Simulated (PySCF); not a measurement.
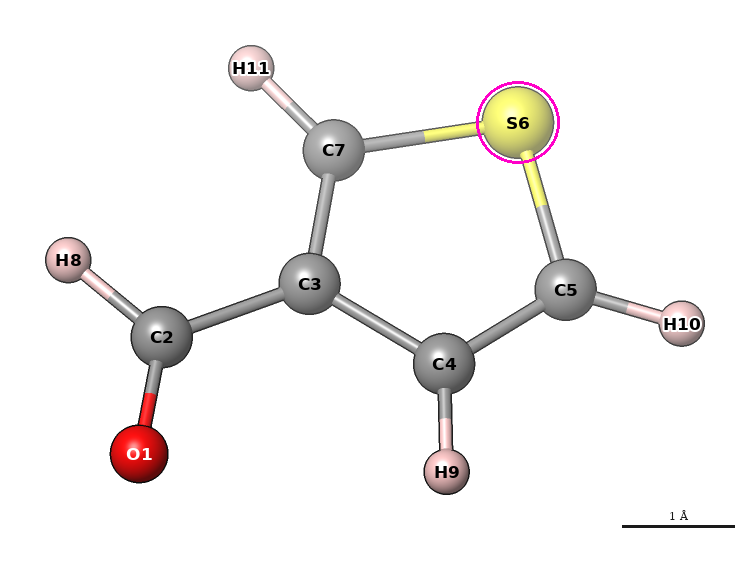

Orthographic view. Depth is shown by fading: the farther an atom, the more it takes the colour of the background. The computed structure is the end point of a PBE0-D3(BJ)/def2-SVP optimisation. No frequency run is at hand to confirm it as a minimum.

> Name the neighbours of the circled atom.

The circled atom is S6; it is bonded to C5, C7.

> What is the shortest path along bonds from the circled atom to O1?

S6–C7–C3–C2–O1, 4 bonds; through space the two are 4.92 Å apart.

> Which two atoms are farthest apart in space?

H8 and H10, 5.56 Å.

The PBE0-D3(BJ)/def2-SVP geometry optimisation behind this (11 atoms in its input) took 52 s of wall time on one thread (processor not recorded).
